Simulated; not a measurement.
**Nudged elastic band of WCl$_{2}$F$_{5}$**

System: WCl$_{2}$F$_{5}$, multiplicity 2.
Method: UKS PBE/def2-SVP.

It belongs to a series of runs on one base structure; here: band between the two ends.

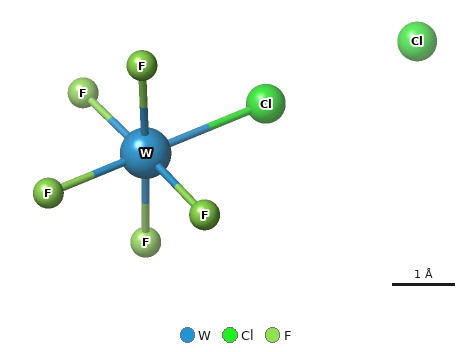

Fig. 1: The structure as given in the input (ball-and-stick view, seen at a tilt). Sticks mark near contacts. Bond lengths as drawn: Cl–W 2.31 Å and F–W 1.86 to 1.87 Å.

Input:
```yaml
crystal:
  periodic: [false, false, false]
  atoms:
    - { symbol: W, position_ang: [0.0, 0.0, 0.031863] }
    - { symbol: Cl, position_ang: [0.0, 0.0, 2.338384] }
    - { symbol: F, position_ang: [1.862812, 0.0, -0.002157] }
    - { symbol: F, position_ang: [0.0, 1.862812, -0.002157] }
    - { symbol: F, position_ang: [-1.862812, 0.0, -0.002157] }
    - { symbol: F, position_ang: [0.0, -1.862812, -0.002157] }
    - { symbol: F, position_ang: [0.0, 0.0, -1.834785] }
    - { symbol: Cl, position_ang: [0.0, 0.0, 5.243162] }
magnetization:
  spin_polarized: true
  initial_magnetization: 1
basis:
  gaussian: { orbitals: def2-SVP }
hamiltonian:
  xc: pbe
neb:
  order_check: false
  images: 9
  f_tol: 0.05
  max_iterations: 36
  final_atoms:
    - { symbol: W, position_ang: [0.08999249, 0.09023017, 0.20394089] }
    - { symbol: Cl, position_ang: [0.71279024, 0.71484613, 2.3691565] }
    - { symbol: F, position_ang: [1.88725954, 0.03463534, -0.28891124] }
    - { symbol: F, position_ang: [0.03448747, 1.88718215, -0.29009903] }
    - { symbol: F, position_ang: [-1.70536282, 0.16407836, 0.67783785] }
    - { symbol: F, position_ang: [0.16393049, -1.70474721, 0.67918013] }
    - { symbol: F, position_ang: [-0.38619605, -0.38716693, -1.53299654] }
    - { symbol: Cl, position_ang: [-0.79690136, -0.799058, 3.95188744] }
  initial_path:
    images:
      - { positions_ang: [[0.0, 0.0, 0.031863], [0.0, 0.0, 2.338384], [1.862812, 0.0, -0.002157], [0.0, 1.862812, -0.002157], [-1.862812, 0.0, -0.002157], [0.0, -1.862812, -0.002157], [0.0, 0.0, -1.834785], [0.0, 0.0, 5.243162]] }
      - { positions_ang: [[0.0, 0.0, 0.0254903], [0.0, 0.0, 2.3987071], [1.8602496, 0.0, -0.0017257], [0.0, 1.8602496, -0.0017257], [-1.8602496, 0.0, -0.0017257], [0.0, -1.8602496, -0.0017257], [0.0, 0.0, -1.8378281], [0.0, 0.0, 5.1905295]] }
      - { positions_ang: [[0.0, 0.0, 0.0191176], [0.0, 0.0, 2.4590302], [1.8576872, 0.0, -0.0012944], [0.0, 1.8576872, -0.0012944], [-1.8576872, 0.0, -0.0012944], [0.0, -1.8576872, -0.0012944], [0.0, 0.0, -1.8408712], [0.0, 0.0, 5.137897]] }
      - { positions_ang: [[0.0, 0.0, 0.0127449], [0.0, 0.0, 2.5193533], [1.8551248, 0.0, -0.0008631], [0.0, 1.8551248, -0.0008631], [-1.8551248, 0.0, -0.0008631], [0.0, -1.8551248, -0.0008631], [0.0, 0.0, -1.8439143], [0.0, 0.0, 5.0852645]] }
      - { positions_ang: [[0.0, 0.0, 0.0063722], [0.0, 0.0, 2.5796764], [1.8525624, 0.0, -0.0004318], [0.0, 1.8525624, -0.0004318], [-1.8525624, 0.0, -0.0004318], [0.0, -1.8525624, -0.0004318], [0.0, 0.0, -1.8469574], [0.0, 0.0, 5.032632]] }
      - { positions_ang: [[0.0, 0.0, -5.0e-07], [0.0, 0.0, 2.6399995], [1.85, 0.0, -5.0e-07], [0.0, 1.85, -5.0e-07], [-1.85, 0.0, -5.0e-07], [0.0, -1.85, -5.0e-07], [0.0, 0.0, -1.8500005], [0.0, 0.0, 4.9799995]] }
      - { positions_ang: [[0.0179985, 0.01804603, 0.04078778], [0.14255805, 0.14296923, 2.5858309], [1.85745191, 0.00692707, -0.05778265], [0.00689749, 1.85743643, -0.05802021], [-1.82107256, 0.03281567, 0.13556717], [0.0327861, -1.82094944, 0.13583563], [-0.07723921, -0.07743339, -1.78659971], [-0.15938027, -0.1598116, 4.77437709]] }
      - { positions_ang: [[0.035997, 0.03609207, 0.08157606], [0.2851161, 0.28593845, 2.5316623], [1.86490382, 0.01385413, -0.1155648], [0.01379499, 1.86487286, -0.11603991], [-1.79214513, 0.06563134, 0.27113484], [0.06557219, -1.79189888, 0.27167175], [-0.15447842, -0.15486677, -1.72319892], [-0.31876054, -0.3196232, 4.56875468]] }
      - { positions_ang: [[0.0539955, 0.0541381, 0.12236433], [0.42767415, 0.42890768, 2.4774937], [1.87235572, 0.0207812, -0.17334695], [0.02069248, 1.87230929, -0.17405962], [-1.76321769, 0.09844701, 0.40670251], [0.09835829, -1.76284833, 0.40750788], [-0.23171763, -0.23230016, -1.65979813], [-0.47814082, -0.4794348, 4.36313226]] }
      - { positions_ang: [[0.07199399, 0.07218413, 0.16315261], [0.5702322, 0.5718769, 2.4233251], [1.87980763, 0.02770827, -0.23112909], [0.02758997, 1.87974572, -0.23207932], [-1.73429025, 0.13126269, 0.54227018], [0.13114439, -1.73379777, 0.54334401], [-0.30895684, -0.30973354, -1.59639733], [-0.63752109, -0.6392464, 4.15750985]] }
      - { positions_ang: [[0.08999249, 0.09023017, 0.20394089], [0.71279024, 0.71484613, 2.3691565], [1.88725954, 0.03463534, -0.28891124], [0.03448747, 1.88718215, -0.29009903], [-1.70536282, 0.16407836, 0.67783785], [0.16393049, -1.70474721, 0.67918013], [-0.38619605, -0.38716693, -1.53299654], [-0.79690136, -0.799058, 3.95188744]] }
```

Run on 4 threads of Arm Neoverse V2, 24 GiB of memory available, shared host.

Launched with:
```bash
dft run input.yaml --threads 4 --pin off --max-ram 5120MiB --backend cpu --events-out ev --progress --plain --runs-dir out
```

Output:
```
Engine: dft, aarch64-unknown-linux-gnu
Functional definition: PBE
  parameter kappa = 0.804
  parameter beta = 0.06672455060314922
  exchange = pbe_x(kappa = kappa, mu = beta*pi^2/3)
  correlation = pbe_c(beta = beta)
1437 factors; their error is unknown
mean field evaluation 1: about -40409.1954 eV, gradient 5.8e1 eV
mean field evaluation 2: about -40121.9454 eV, gradient 2.2e2 eV
mean field evaluation 4: about -40417.1829 eV, gradient 3.1e1 eV
mean field evaluation 8: about -40421.5258 eV, gradient 5.0e-1 eV
mean field evaluation 16: about -40421.4410 eV, gradient 2.2e-3 eV
mean field evaluation 32: about -40411.6060 eV, gradient 2.5e1 eV
mean field evaluation 64: about -40421.2544 eV, gradient 2.8e-6 eV
mean field evaluation 96: about -40409.8372 eV, gradient 2.6e1 eV
mean field -40421.44100144 eV, -1485.4605581663 hartree, gradient 3.5e-6 eV, S^2 0.751607; 6 other end points of the search recorded, 0 dependent functions left out
the calculation of the forces begins
reference -40421.44107365 eV, -1485.4605608196 hartree; 47, 46 occupied and 91, 92 virtual orbitals, 1437 factors
1437 factors; their error is unknown
mean field evaluation 128: about -40078.3336 eV, gradient 2.2e2 eV
mean field evaluation 160: about -40413.2529 eV, gradient 2.5e1 eV
mean field evaluation 192: about -40421.4991 eV, gradient 9.5e-1 eV
mean field evaluation 224: about -40420.5640 eV, gradient 5.0e0 eV
mean field -40421.62292433 eV, -1485.4672437091 hartree, gradient 1.5e-5 eV, S^2 0.751883; 8 other end points of the search recorded, 0 dependent functions left out
[... from here on the field's lines of each further geometry are left out, up to the last ...]
NEB iter   1: max|band force component| = 3.516e0 eV/Å  barrier→ = 0.6892 eV  barrier← = 0.8711 eV  Δτ_max = 0.2000 Å  (3820 SCF iters)
NEB iter   2: max|band force component| = 1.994e0 eV/Å  barrier→ = 0.2398 eV  barrier← = 0.4217 eV  Δτ_max = 0.1970 Å  (405 SCF iters)
NEB iter   3: max|band force component| = 1.711e0 eV/Å  barrier→ = 0.1493 eV  barrier← = 0.3313 eV  Δτ_max = 0.1969 Å  (434 SCF iters)
NEB iter   4: max|band force component| = 6.404e-1 eV/Å  barrier→ = 0.0381 eV  barrier← = 0.2200 eV  Δτ_max = 0.1949 Å  (446 SCF iters)
NEB iter   5: max|band force component| = 1.272e-1 eV/Å  barrier→ = -0.0012 eV  barrier← = 0.1807 eV  CI = image 1  Δτ_max = 0.0630 Å  (438 SCF iters)
NEB iter   6: max|band force component| = 7.726e-2 eV/Å  barrier→ = -0.0017 eV  barrier← = 0.1802 eV  CI = image 1  Δτ_max = 0.0569 Å  (424 SCF iters)
NEB iter   7: max|band force component| = 1.056e-1 eV/Å  barrier→ = -0.0005 eV  barrier← = 0.1814 eV  CI = image 1  Δτ_max = 0.0288 Å  (415 SCF iters)
NEB iter   8: max|band force component| = 7.440e-2 eV/Å  barrier→ = -0.0001 eV  barrier← = 0.1818 eV  CI = image 1  Δτ_max = 0.0158 Å  (418 SCF iters)
the calculation of the forces begins
reference -40421.61544459 eV, -1485.4669688336 hartree; 47, 46 occupied and 91, 92 virtual orbitals, 1437 factors
1437 factors; their error is unknown
mean field evaluation 2880: about -40421.5048 eV, gradient 2.4e0 eV
mean field evaluation 2912: about -40410.7781 eV, gradient 2.6e1 eV
mean field evaluation 2944: about -40417.6264 eV, gradient 9.1e0 eV
mean field -40421.44105582 eV, -1485.4605601646 hartree, gradient 9.9e-6 eV, S^2 0.751613; 7 other end points of the search recorded, 0 dependent functions left out
the calculation of the forces begins
reference -40421.44112801 eV, -1485.4605628177 hartree; 47, 46 occupied and 91, 92 virtual orbitals, 1437 factors
NEB iter   9: max|band force component| = 2.189e-2 eV/Å  barrier→ = -0.0001 eV  barrier← = 0.1819 eV  CI = image 1  Δτ_max = 0.0000 Å  (2964 SCF iters)
```

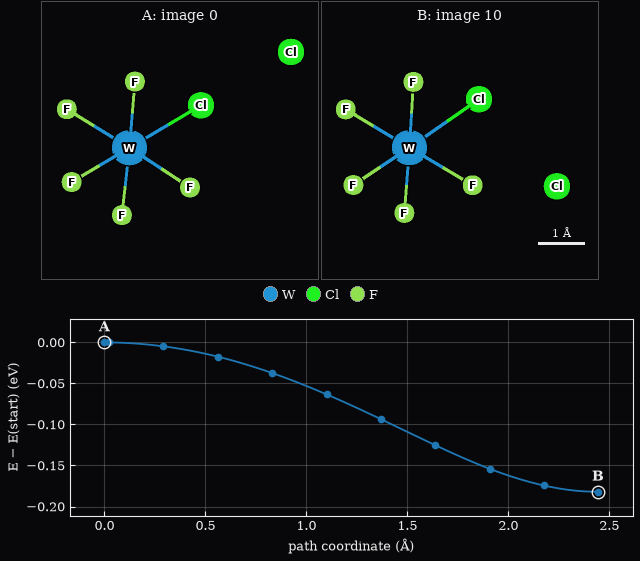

Fig. 2: Images of the last band (counted from 0; ball-and-stick, seen at a tilt) above the energy along the path; the line is a cubic interpolation that uses the forces. No image lies above both ends; the end is 0.182 eV below the start. The path is 2.44 Å long. The band converged in 9 iterations.

```
Total energy: -40421.44112801 eV, -1485.4605628177 hartree
Atom 0 at     0.001481     0.001484     0.032934 Å, force    -0.003857    -0.003865    -0.002906 eV/Å
Atom 1 at     0.007633     0.007646     2.339630 Å, force     0.001830     0.001831     0.002431 eV/Å
Atom 2 at     1.864059     0.000845    -0.005869 Å, force    -0.001347     0.000815    -0.000153 eV/Å
Atom 3 at     0.000843     1.864062    -0.005875 Å, force     0.000813    -0.001346    -0.000155 eV/Å
Atom 4 at    -1.861291     0.000847     0.002827 Å, force     0.002611     0.000855     0.000415 eV/Å
Atom 5 at     0.000847    -1.861289     0.002832 Å, force     0.000853     0.002613     0.000419 eV/Å
Atom 6 at    -0.002658    -0.002661    -1.833500 Å, force     0.000067     0.000069     0.001542 eV/Å
Atom 7 at    -0.010914    -0.010935     5.237016 Å, force    -0.000969    -0.000971    -0.001592 eV/Å
Dipole moment:     0.001067     0.001069    -0.072064 e Å
this run last wrote the band of iteration 9 to [file]
```

The last band as extended XYZ (Å, eV, eV/Å):
```
8
Properties=species:S:1:pos:R:3:forces:R:3 image=0 energy=-40421.44100
W     0.0000    0.0000    0.0319    0.0000   0.0000  -0.0031
Cl    0.0000    0.0000    2.3384    0.0000   0.0000   0.0066
F     1.8628    0.0000   -0.0022   -0.0062   0.0000  -0.0015
F     0.0000    1.8628   -0.0022    0.0000  -0.0062  -0.0015
F    -1.8628    0.0000   -0.0022    0.0062   0.0000  -0.0015
F     0.0000   -1.8628   -0.0022    0.0000   0.0062  -0.0015
F     0.0000    0.0000   -1.8348    0.0000   0.0000   0.0078
Cl    0.0000    0.0000    5.2432    0.0000   0.0000  -0.0054
8
Properties=species:S:1:pos:R:3:forces:R:3 image=1 energy=-40421.44106
W     0.0015    0.0015    0.0329   -0.0039  -0.0039  -0.0029
Cl    0.0076    0.0076    2.3396    0.0018   0.0018   0.0024
F     1.8641    0.0008   -0.0059   -0.0013   0.0008  -0.0002
F     0.0008    1.8641   -0.0059    0.0008  -0.0013  -0.0002
F    -1.8613    0.0008    0.0028    0.0026   0.0009   0.0004
F     0.0008   -1.8613    0.0028    0.0009   0.0026   0.0004
F    -0.0027   -0.0027   -1.8335    0.0001   0.0001   0.0015
Cl   -0.0109   -0.0109    5.2370   -0.0010  -0.0010  -0.0016
8
Properties=species:S:1:pos:R:3:forces:R:3 image=2 energy=-40421.44581
W     0.0148    0.0148    0.0376   -0.0072  -0.0072   0.0124
Cl    0.1170    0.1173    2.3416    0.0137   0.0137  -0.0070
F     1.8751    0.0048   -0.0621   -0.0004   0.0070  -0.0073
F     0.0048    1.8752   -0.0622    0.0069  -0.0004  -0.0074
F    -1.8476    0.0073    0.0716    0.0016   0.0067   0.0070
F     0.0072   -1.8476    0.0718    0.0067   0.0016   0.0071
F    -0.0443   -0.0444   -1.8267   -0.0074  -0.0074  -0.0018
Cl   -0.1271   -0.1274    5.1984   -0.0139  -0.0140  -0.0030
8
Properties=species:S:1:pos:R:3:forces:R:3 image=3 energy=-40421.45842
W     0.0268    0.0269    0.0501   -0.0087  -0.0088  -0.0190
Cl    0.2167    0.2173    2.3450    0.0303   0.0304   0.0037
F     1.8834    0.0108   -0.1073   -0.0073   0.0066  -0.0082
F     0.0108    1.8835   -0.1076    0.0066  -0.0073  -0.0083
F    -1.8333    0.0195    0.1459    0.0116   0.0060   0.0152
F     0.0194   -1.8332    0.1463    0.0060   0.0116   0.0152
F    -0.0870   -0.0873   -1.8092   -0.0118  -0.0118   0.0080
Cl   -0.2367   -0.2374    5.1068   -0.0267  -0.0268  -0.0067
8
Properties=species:S:1:pos:R:3:forces:R:3 image=4 energy=-40421.47843
W     0.0376    0.0377    0.0652   -0.0011  -0.0011  -0.0014
Cl    0.3125    0.3134    2.3478    0.0340   0.0341  -0.0005
F     1.8890    0.0139   -0.1440   -0.0019   0.0047  -0.0134
F     0.0139    1.8890   -0.1445    0.0046  -0.0019  -0.0135
F    -1.8178    0.0317    0.2209    0.0073   0.0070   0.0246
F     0.0316   -1.8176    0.2215    0.0070   0.0073   0.0246
F    -0.1258   -0.1261   -1.7861   -0.0155  -0.0156   0.0077
Cl   -0.3410   -0.3419    4.9891   -0.0343  -0.0344  -0.0282
8
Properties=species:S:1:pos:R:3:forces:R:3 image=5 energy=-40421.50445
W     0.0486    0.0488    0.0844    0.0056   0.0056  -0.0025
Cl    0.3961    0.3972    2.3518    0.0350   0.0351   0.0048
F     1.8940    0.0189   -0.1723    0.0010   0.0014  -0.0125
F     0.0188    1.8941   -0.1729    0.0014   0.0010  -0.0125
F    -1.8008    0.0481    0.2945    0.0044   0.0057   0.0325
F     0.0480   -1.8005    0.2953    0.0057   0.0044   0.0326
F    -0.1611   -0.1616   -1.7572   -0.0173  -0.0174   0.0123
Cl   -0.4436   -0.4449    4.8464   -0.0356  -0.0357  -0.0549
8
Properties=species:S:1:pos:R:3:forces:R:3 image=6 energy=-40421.53467
W     0.0571    0.0572    0.1064    0.0195   0.0196   0.0143
Cl    0.4702    0.4715    2.3566    0.0379   0.0381   0.0051
F     1.8963    0.0229   -0.1940   -0.0031  -0.0053  -0.0124
F     0.0228    1.8963   -0.1947   -0.0053  -0.0031  -0.0124
F    -1.7849    0.0658    0.3704    0.0058   0.0022   0.0344
F     0.0657   -1.7846    0.3712    0.0022   0.0058   0.0345
F    -0.1981   -0.1986   -1.7227   -0.0196  -0.0197   0.0040
Cl   -0.5290   -0.5305    4.6768   -0.0374  -0.0375  -0.0675
8
Properties=species:S:1:pos:R:3:forces:R:3 image=7 energy=-40421.56637
W     0.0660    0.0662    0.1307    0.0170   0.0170   0.0011
Cl    0.5385    0.5401    2.3610    0.0295   0.0296   0.0173
F     1.8980    0.0252   -0.2115   -0.0031  -0.0069  -0.0145
F     0.0251    1.8981   -0.2123   -0.0069  -0.0031  -0.0146
F    -1.7678    0.0844    0.4442    0.0087   0.0019   0.0378
F     0.0843   -1.7674    0.4452    0.0019   0.0087   0.0378
F    -0.2341   -0.2348   -1.6844   -0.0153  -0.0153   0.0102
Cl   -0.6100   -0.6118    4.4971   -0.0319  -0.0319  -0.0751
8
Properties=species:S:1:pos:R:3:forces:R:3 image=8 energy=-40421.59502
W     0.0745    0.0747    0.1551    0.0057   0.0058   0.0064
Cl    0.6024    0.6041    2.3650    0.0207   0.0205   0.0043
F     1.8973    0.0246   -0.2330   -0.0011  -0.0017  -0.0092
F     0.0245    1.8973   -0.2339   -0.0017  -0.0011  -0.0095
F    -1.7486    0.1043    0.5220    0.0076   0.0062   0.0293
F     0.1042   -1.7482    0.5231    0.0062   0.0077   0.0296
F    -0.2761   -0.2769   -1.6413   -0.0136  -0.0134   0.0138
Cl   -0.6782   -0.6800    4.3130   -0.0238  -0.0239  -0.0647
8
Properties=species:S:1:pos:R:3:forces:R:3 image=9 energy=-40421.61537
W     0.0820    0.0822    0.1797    0.0032   0.0034   0.0069
Cl    0.6612    0.6630    2.3667    0.0114   0.0111  -0.0002
F     1.8933    0.0262   -0.2585   -0.0007   0.0004  -0.0045
F     0.0260    1.8933   -0.2594    0.0004  -0.0008  -0.0049
F    -1.7281    0.1305    0.6011    0.0038   0.0051   0.0155
F     0.1305   -1.7277    0.6021    0.0053   0.0039   0.0158
F    -0.3271   -0.3279   -1.5913   -0.0097  -0.0094   0.0092
Cl   -0.7379   -0.7397    4.1296   -0.0137  -0.0137  -0.0379
8
Properties=species:S:1:pos:R:3:forces:R:3 image=10 energy=-40421.62292
W     0.0900    0.0902    0.2039   -0.0068  -0.0067   0.0037
Cl    0.7128    0.7148    2.3692    0.0021   0.0018  -0.0070
F     1.8873    0.0346   -0.2889   -0.0009  -0.0124   0.0052
F     0.0345    1.8872   -0.2901   -0.0125  -0.0008   0.0050
F    -1.7054    0.1641    0.6778    0.0025   0.0109  -0.0069
F     0.1639   -1.7047    0.6792    0.0110   0.0025  -0.0069
F    -0.3862   -0.3872   -1.5330    0.0039   0.0040   0.0066
Cl   -0.7969   -0.7991    3.9519    0.0006   0.0008   0.0003
```

Key numbers:

| quantity | value |
| --- | --- |
| outcome | converged |
| highest image above the start | 0.000 eV |
| highest image above the end | 0.182 eV |
| wall time | 9.7 min (CPU time 37 min) |
| peak memory | 0.44 GiB |

Notes:

Whether the highest image is a saddle point, and of what order, was not checked.
